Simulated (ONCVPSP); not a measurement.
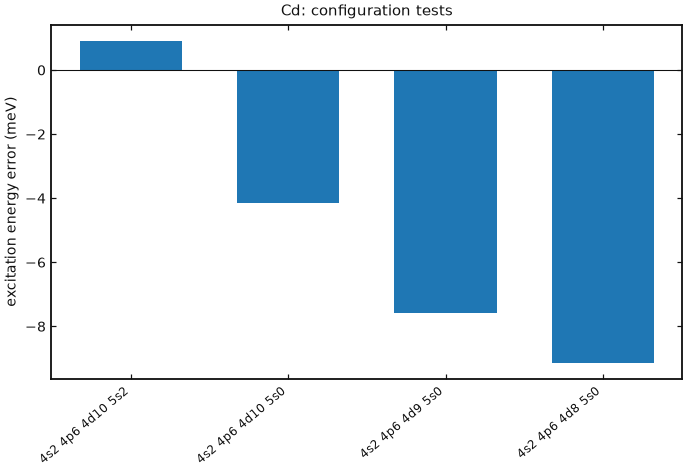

Errors, all-electron minus pseudo, of the energies of valence configurations relative to the unpolarised reference 4s2 4p6 4d10 5s1.

- Worst configuration: 4s2 4p6 4d8 5s0 (charge +4): the error is -9.1 meV on an all-electron energy of +109.20 eV relative to the reference, or 0.0084 %.
- Configurations within 10 meV and within 50 meV: 4 and 4 of 4. The potential isn't sound: its ghost test gives GHOST(-) flagged for s at -319.0 eV, p at -4347.6 eV; no localised positive-energy state flagged (flags above 300 eV left out).

**Pseudopotential generation for Cd**

- system: cadmium (Cd, Z = 48), core [Ar] 3d10, reference valence 4s2 4p6 4d10 5s1 (an ion of charge +1), valence charge 20.
- method: ONCV potential, PBE, scalar-relativistic, made with ONCVPSP 4.0.1

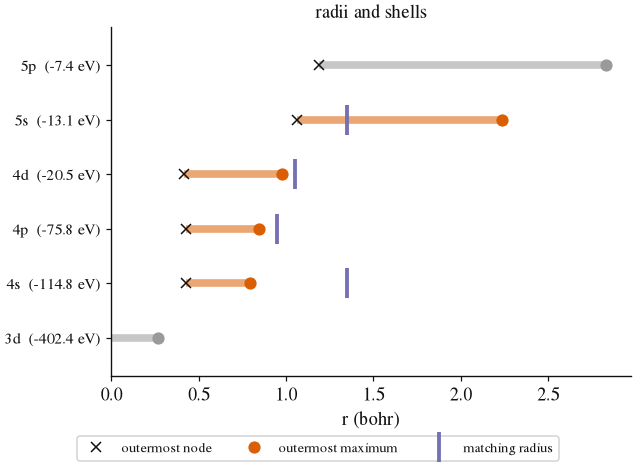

Outer shells of the all-electron reference atom: each bar runs from the outermost node (or the nucleus) to the outermost maximum of u(r); the tick is the radius chosen for the pseudo-wave. Shells without a tick have no pseudo-wave of their own. Levels, nodes and maxima are from ld1.x, scalar-relativistic.

- Radii against the shells: 4s: 1.35 bohr, outside the maximum; 4p: 0.95 bohr, outside the maximum; 4d: 1.05 bohr, outside the maximum; 5s: 1.35 bohr, between node and maximum.

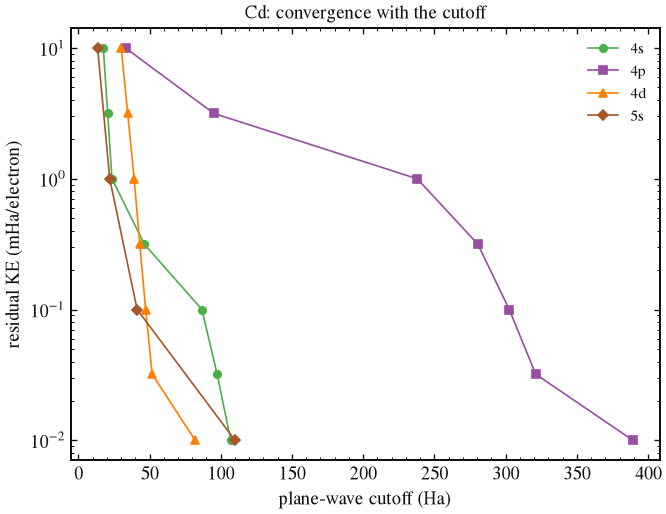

Residual kinetic energy of the pseudo-waves (the first of each channel, and further valence shells) beyond the plane-wave cutoff, as the generator prints it.

- Cutoffs for the occupied states: 238 Ha for 1 mHa and 303 Ha for 0.1 mHa per electron. The first is set by 4p.
- Cutoffs for 1 mHa per electron: 4p: 238 Ha; 4d: 39 Ha; 4s: 24 Ha; 5s: 22 Ha.
- Hardest wave at 1 mHa per electron: 4p, with rc = 0.95 bohr and qcut = 7.9 1/bohr. The optimisation minimises, but can't always remove, the kinetic energy above qcut²/2 = 31.2 Ha, and a larger rc would as a rule soften the wave at some cost in transferability.

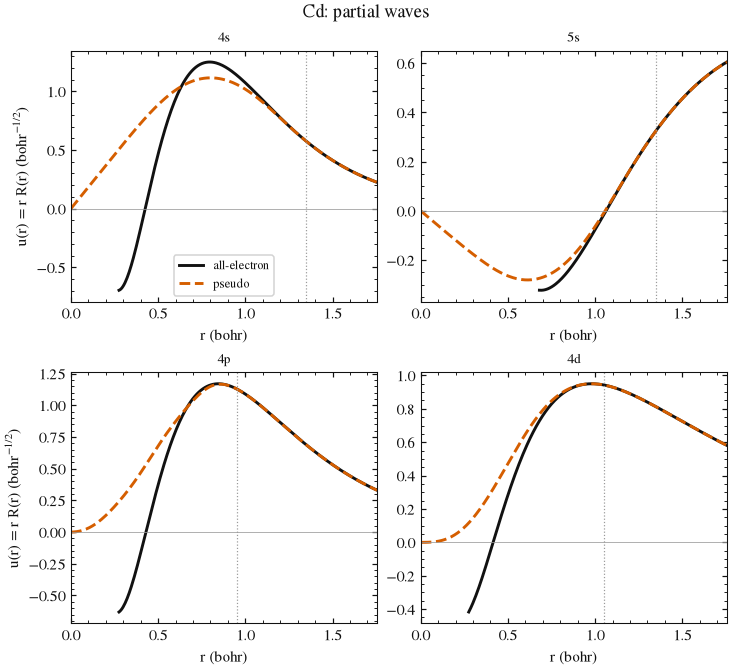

Partial waves u(r) = r R(r), all-electron (solid) and pseudo (dashed). Dotted lines mark the matching radii. The innermost oscillations of some all-electron curves aren't drawn. Pseudo-waves: 4s has no node; 5s has a node at about 1.1 bohr; 4p has no node; 4d has no node. A node in 5s is expected, since a lower shell of the same l is also in the valence and the two must stay orthogonal.

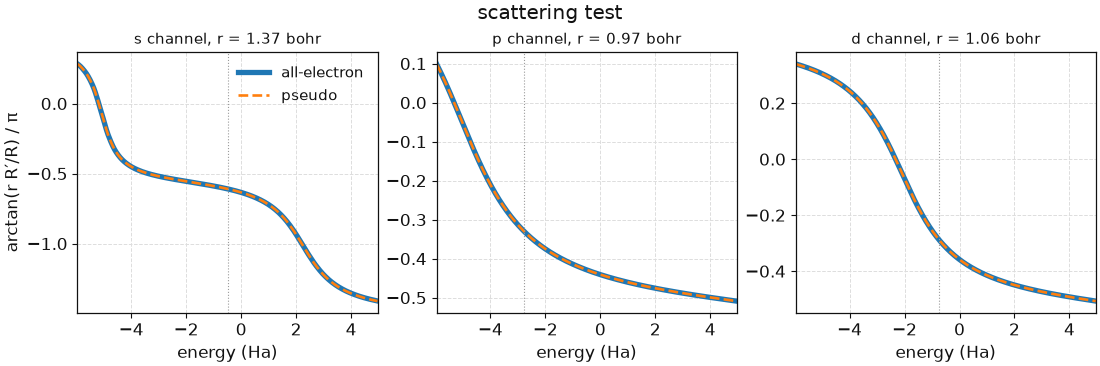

Unwrapped phase arctan(r R′/R) in units of π against energy, all-electron (solid) and pseudo (dashed); the pseudo phase is matched to the all-electron one at the reference energy. Here R(r) is the radial function. The dotted line marks the reference energy of the channel. Not drawn: f: not judged.

- Range over which the phases agree within 0.05 rad: s: over the whole range drawn; p: over the whole range drawn; d: over the whole range drawn.
- Poles, where the radial function vanishes at the test radius: s: all-electron at -3.4 Ha, pseudo at -3.4 Ha; p: all-electron at 4.1 Ha, pseudo at 4.1 Ha; d: all-electron at 4.5 Ha, pseudo at 4.5 Ha.
- Ghost states: the plot shows none: the two phases stay within 0.01 rad of each other in all channels drawn. The separate test gives: GHOST(-) flagged for s at -319.0 eV, p at -4347.6 eV; no localised positive-energy state flagged (flags above 300 eV left out). The bound ghosts lie below the range of the plot.

Input and output of the run follow.

**The input**
```
# ATOM AND REFERENCE CONFIGURATION
# atsym  z   nc   nv     iexc    psfile
  Cd 48.00    6    4        4      upf
#
#   n    l    f
    1    0    2.00
    2    0    2.00
    2    1    6.00
    3    0    2.00
    3    1    6.00
    3    2   10.00
    4    0    2.00
    4    1    6.00
    4    2   10.00
    5    0    1.00
#
# PSEUDOPOTENTIAL AND OPTIMIZATION
# lmax
    2
#
#   l,   rc,      ep,       ncon, nbas, qcut
    0    1.35    0.00    4    8    7.00
    1    0.95    0.00    4    9    7.90
    2    1.05    0.00    4    8   10.10
#
# LOCAL POTENTIAL
# lloc, lpopt,  rc(5),   dvloc0
    4    5    0.60    2.00
#
# VANDERBILT-KLEINMAN-BYLANDER PROJECTORs
# l, nproj, debl
    0    2    0.40
    1    3    2.10
    2    2    2.40
#
# MODEL CORE CHARGE
# icmod, fcfact, rcfact
    1    0.60    0.00
#
# LOG DERIVATIVE ANALYSIS
# epsh1, epsh2, depsh
   -6.00    5.00    0.04
#
# OUTPUT GRID
# rlmax, drl
    6.00    0.01
#
# TEST CONFIGURATIONS
# ncnf
    4
# nvcnf
#   n    l    f
    4
    4    0    2.00
    4    1    6.00
    4    2   10.00
    5    0    2.00
#
    4
    4    0    2.00
    4    1    6.00
    4    2   10.00
    5    0    0.00
#
    4
    4    0    2.00
    4    1    6.00
    4    2    9.00
    5    0    0.00
#
    4
    4    0    2.00
    4    1    6.00
    4    2    8.00
    5    0    0.00
#
```

Run as:
```bash
oncvpsp.x < Cd.dat > Cd.out
```

**The program's output (extracts)**
```
ONCVPSP  (Optimized Norm-Conservinng Vanderbilt PSeudopotential)
scalar-relativistic version 4.0.1

#   n    l    f        energy (Ha)
    1    0    2.00    -9.7512921E+02
    2    0    2.00    -1.4504235E+02
    2    1    6.00    -1.3017575E+02
    3    0    2.00    -2.7295409E+01
    3    1    6.00    -2.2418795E+01
    3    2   10.00    -1.4788142E+01
    4    0    2.00    -4.2171603E+00
    4    1    6.00    -2.7863452E+00
    4    2   10.00    -7.5373988E-01
    5    0    1.00    -4.7988107E-01

Reference configufation results
  iterations    24
  all-electron total energy (Ha)   -5.59431303D+03

Begin loop to  construct optimized pseudo wave functions
and semi-local pseudopoentials for all angular momenta

Calculating optimized projector #   1

 for l=   0

    Fraction of norm inside rc  0.928692
    Optimizing pswf for qcut=   7.01 a_B^-1,  ecut=  24.56 Ha
    Residual kinetic energy error=  7.22D-04 Ha

    Energy error per electron        Cutoff
         Ha          eV             Ha
         0.01000     0.27211       17.57
         0.00100     0.02721       23.65
         0.00010     0.00272       86.80
         0.00001     0.00027      107.02

Calculating optimized projector #   2

 for l=   0

    Fraction of norm inside rc  0.051461
    Optimizing pswf for qcut=   7.01 a_B^-1,  ecut=  24.56 Ha
    Residual kinetic energy error=  4.18D-04 Ha

    Energy error per electron        Cutoff
         Ha          eV             Ha
         0.01000     0.27211       13.55
         0.00100     0.02721       22.08
         0.00010     0.00272       41.32
         0.00001     0.00027      110.01

WARNING wellstate: negative energy specified for n= 5 l=  1
WARNING scattering state with energy  0.25000000
WARNING will be used for the first projector

   Wellstate for l =  1  n =  5
     eigenvalue =   0.2500
     asymptotic potential =   0.7500
     half-point radius =  2.1161

   Wellstate for l =  1  n =  6
     eigenvalue =   2.3500
     asymptotic potential =   2.8500
     half-point radius =  2.4996

Calculating optimized projector #   1

 for l=   1

    Fraction of norm inside rc  0.531995
    Optimizing pswf for qcut=   7.90 a_B^-1,  ecut=  31.19 Ha
    Residual kinetic energy error=  1.21D-02 Ha

    Energy error per electron        Cutoff
         Ha          eV             Ha
         0.01000     0.27211       33.24
         0.00100     0.02721      237.94
         0.00010     0.00272      302.54
         0.00001     0.00027      389.26

Calculating optimized projector #   2

 for l=   1

    Fraction of norm inside rc  0.056159
    Optimizing pswf for qcut=   7.90 a_B^-1,  ecut=  31.19 Ha
    Residual kinetic energy error=  2.64D-03 Ha

    Energy error per electron        Cutoff
         Ha          eV             Ha
         0.01000     0.27211       14.18
         0.00100     0.02721       42.25
         0.00010     0.00272      263.91
         0.00001     0.00027      391.56

Calculating optimized projector #   3

 for l=   1

    Fraction of norm inside rc  0.036735
    Optimizing pswf for qcut=   7.90 a_B^-1,  ecut=  31.19 Ha
    Residual kinetic energy error=  3.03D-03 Ha

    Energy error per electron        Cutoff
         Ha          eV             Ha
         0.01000     0.27211       14.87
         0.00100     0.02721       44.75
         0.00010     0.00272      151.76
         0.00001     0.00027      440.40

   Wellstate for l =  2  n =  6
     eigenvalue =   1.6463
     asymptotic potential =   2.1463
     half-point radius =  3.6108

Calculating optimized projector #   1

 for l=   2

    Fraction of norm inside rc  0.395672
    Optimizing pswf for qcut=  10.09 a_B^-1,  ecut=  50.88 Ha
    Residual kinetic energy error=  3.61D-05 Ha

    Energy error per electron        Cutoff
         Ha          eV             Ha
         0.01000     0.27211       30.13
         0.00100     0.02721       39.21
         0.00010     0.00272       47.32
         0.00001     0.00027       82.06

Calculating optimized projector #   2

 for l=   2

    Fraction of norm inside rc  0.050894
    Optimizing pswf for qcut=  10.09 a_B^-1,  ecut=  50.88 Ha
    Residual kinetic energy error=  7.58D-05 Ha

    Energy error per electron        Cutoff
         Ha          eV             Ha
         0.01000     0.27211       25.57
         0.00100     0.02721       36.89
         0.00010     0.00272       49.13
         0.00001     0.00027      178.31

Construct Vanderbilt / Kleinmman-Bylander projectors

B matrix Hermiticity error, ll=   0
   1   2    5.6113E-04

  Orthonormal projector coefficients  3.5052E+01  3.2872E+00

B matrix Hermiticity error, ll=   1
   1   2    5.1831E-04
   1   3   -7.8892E-04
   2   3    1.2480E-04

  Orthonormal projector coefficients -4.3951E+02  2.8771E+01  4.7735E+00

B matrix Hermiticity error, ll=   2
   1   2   -2.6478E-04

  Orthonormal projector coefficients  1.4617E+01  2.2007E+00

Model core correction analysis
  based on d2Exc/dn_idn_j

d2excae - all-electron derivatives

   -3.413403D-02   -3.025987D-02   -1.911992D-02   -1.488782D-03
   -3.038959D-02   -2.784357D-02   -1.846405D-02   -1.107547D-03
   -1.964774D-02   -1.896044D-02   -1.392868D-02   -4.910635D-04
   -1.794933D-03   -1.504137D-03   -9.334274D-04   -1.279179D-04

d2excps - pseudofunction derivatives with no core correction

   -4.580955D-02   -3.261982D-02   -1.998662D-02   -2.828048D-03
   -3.275091D-02   -3.038851D-02   -2.015492D-02   -1.333144D-03
   -2.051524D-02   -2.065187D-02   -1.491853D-02   -5.705791D-04
   -3.135278D-03   -1.730195D-03   -1.013512D-03   -2.616131D-04

rms 2nd derivative error    3.219723E-03

Polynomial model core charge

d2excps - pseudofunction derivatives with core correction

   -2.892755D-02   -2.748148D-02   -1.811183D-02   -1.146351D-03
   -2.761093D-02   -2.801029D-02   -1.916958D-02   -8.333649D-04
   -1.863930D-02   -1.966584D-02   -1.449621D-02   -3.869258D-04
   -1.452391D-03   -1.229878D-03   -8.292741D-04   -9.528705D-05

rms 2nd derivative error    1.701729E-03

Pseudoatom total energy -167.850736

Diagnostic tests using Vanderbilt-Kleinman-Bylander pseudopotentials
  1 or more projectors used as specified by nproj input data

   l    rcore       rmatch      e in        delta e   norm test  slope test

   0   1.3506873   1.3916971  -4.2171603   0.0000057   1.0002675   1.0002601
   0   1.3506873   1.3916971  -0.4798811   0.0000101   1.0000625   1.0000509

   1   0.9547110   0.9836981  -2.7863452  -0.0000618   1.0002203   1.0002958
   1   0.9547110   0.9836981   0.2500000   0.0000101   1.0005692   1.0005692
   1   0.9547110   0.9836981   2.3500000   0.0000074   1.0007232   1.0007232

   2   1.0506054   1.0825041  -0.7537399   0.0000297   1.0001407   1.0001883
   2   1.0506054   1.0825041   1.6462601   0.0000417   1.0004607   1.0004607

 Testing for bound ghosts
   n   l    E NL Schr. Eq   E Basis Diag.   E Cutoff

       0                      -11.723180    144.80  WARNING - GHOST(-)
   1   0       -4.217155       -4.217148    144.80
   2   0       -0.479871       -0.381635    144.80

       1                     -159.771396    547.66  WARNING - GHOST(-)
   2   1       -2.786407       -2.784012    547.66

   3   2       -0.753710       -0.730689    311.20

 Testing for highly-localized positive-energy ghosts
       l    <radius>/rc     E Basis Diag.   E Cutoff

       1        0.482543       14.076087    547.66  WARNING - GHOST(+)

Test configuration 0

   n   l     f        eae           eps        diff
   1   0  2.0000 -975.12921192
   2   0  2.0000 -145.04234602
   2   1  6.0000 -130.17575104
   3   0  2.0000  -27.29540877
   3   1  6.0000  -22.41879549
   3   2 10.0000  -14.78814194
   4   0  2.0000   -4.21716031   -4.21715458    5.73D-06
   4   1  6.0000   -2.78634523   -2.78640702   -6.18D-05
   4   2 10.0000   -0.75373988   -0.75371021    2.97D-05
   5   0  1.0000   -0.47988107   -0.47987096    1.01D-05

    Total energies and differences
      AE_ref= -5.59431303D+03  AE_tst= -5.59431303D+03  dif=  0.00D+00
      PS_ref= -1.67850736D+02  PS_tst= -1.67850736D+02  dif=  1.42D-13
      PSP excitation error= -1.42D-13

Test configuration 1

   n   l     f        eae           eps        diff
   1   0  2.0000 -974.80415051
   2   0  2.0000 -144.72073712
   2   1  6.0000 -129.85395751
   3   0  2.0000  -26.97288408
   3   1  6.0000  -22.09627933
   3   2 10.0000  -14.46589821
   4   0  2.0000   -3.89241777   -3.89168327    7.34D-04
   4   1  6.0000   -2.46100938   -2.46090499    1.04D-04
   4   2 10.0000   -0.43118281   -0.43120871   -2.59D-05
   5   0  2.0000   -0.20799133   -0.20795663    3.47D-05

    Total energies and differences
      AE_ref= -5.59431303D+03  AE_tst= -5.59465379D+03  dif= -3.41D-01
      PS_ref= -1.67850736D+02  PS_tst= -1.68191534D+02  dif= -3.41D-01
      PSP excitation error=  3.37D-05

Test configuration 2

   n   l     f        eae           eps        diff
   1   0  2.0000 -975.50170953
   2   0  2.0000 -145.40966469
   2   1  6.0000 -130.54335276
   3   0  2.0000  -27.66369488
   3   1  6.0000  -22.78706887
   3   2 10.0000  -15.15605816
   4   0  2.0000   -4.58725149   -4.58851928   -1.27D-03
   4   1  6.0000   -3.15675576   -3.15715659   -4.01D-04
   4   2 10.0000   -1.11878103   -1.11874223    3.88D-05

    Total energies and differences
      AE_ref= -5.59431303D+03  AE_tst= -5.59368366D+03  dif=  6.29D-01
      PS_ref= -1.67850736D+02  PS_tst= -1.67221214D+02  dif=  6.30D-01
      PSP excitation error= -1.53D-04

Test configuration 3

   n   l     f        eae           eps        diff
   1   0  2.0000 -976.13628752
   2   0  2.0000 -146.04998470
   2   1  6.0000 -131.18339151
   3   0  2.0000  -28.29800250
   3   1  6.0000  -23.42139061
   3   2 10.0000  -15.79142292
   4   0  2.0000   -5.19779048   -5.19920921   -1.42D-03
   4   1  6.0000   -3.75834972   -3.75854678   -1.97D-04
   4   2  9.0000   -1.68395636   -1.68385234    1.04D-04

    Total energies and differences
      AE_ref= -5.59431303D+03  AE_tst= -5.59228686D+03  dif=  2.03D+00
      PS_ref= -1.67850736D+02  PS_tst= -1.65824287D+02  dif=  2.03D+00
      PSP excitation error= -2.79D-04

Test configuration 4

   n   l     f        eae           eps        diff
   1   0  2.0000 -976.83974738
   2   0  2.0000 -146.76051454
   2   1  6.0000 -131.89369474
   3   0  2.0000  -28.99801171
   3   1  6.0000  -24.12142346
   3   2 10.0000  -16.49310068
   4   0  2.0000   -5.86109900   -5.86298470   -1.89D-03
   4   1  6.0000   -4.41043814   -4.41016183    2.76D-04
   4   2  8.0000   -2.29760897   -2.29716947    4.39D-04

    Total energies and differences
      AE_ref= -5.59431303D+03  AE_tst= -5.59030010D+03  dif=  4.01D+00
      PS_ref= -1.67850736D+02  PS_tst= -1.63837478D+02  dif=  4.01D+00
      PSP excitation error= -3.36D-04
```

**Summary**

- outcome: generated, with a ghost state
- cutoffs needed: 238 Ha and 303 Ha (the cutoffs at which the residual kinetic energy of the hardest occupied pseudo-wave falls to 1 and 0.1 mHa per electron)
- ghost test: GHOST(-) flagged for s at -319.0 eV, p at -4347.6 eV; no localised positive-energy state flagged (flags above 300 eV left out)
- largest excitation error: -9.1 meV (all-electron minus pseudo) for 4s2 4p6 4d8 5s0, out of 4 test configurations
- rms error of d²Exc/dni dnj: 3.22 mHa without and 1.70 mHa with the model core
- range over which the phases arctan(r R′/R) at the test radius agree within 0.05 rad (a looser test near the poles than one of phase shifts): s: over the whole range computed; p: over the whole range computed; d: over the whole range computed; f: not judged, local potential alone
- hardware: 1 CPU thread, shared host
- wall time: 6.3 s

**Notes**

The potential has a bound ghost state, so it can't be used as it stands. Warnings of the program, in the generation or the tests: wellstate: negative energy specified for n= 5 l= 1.
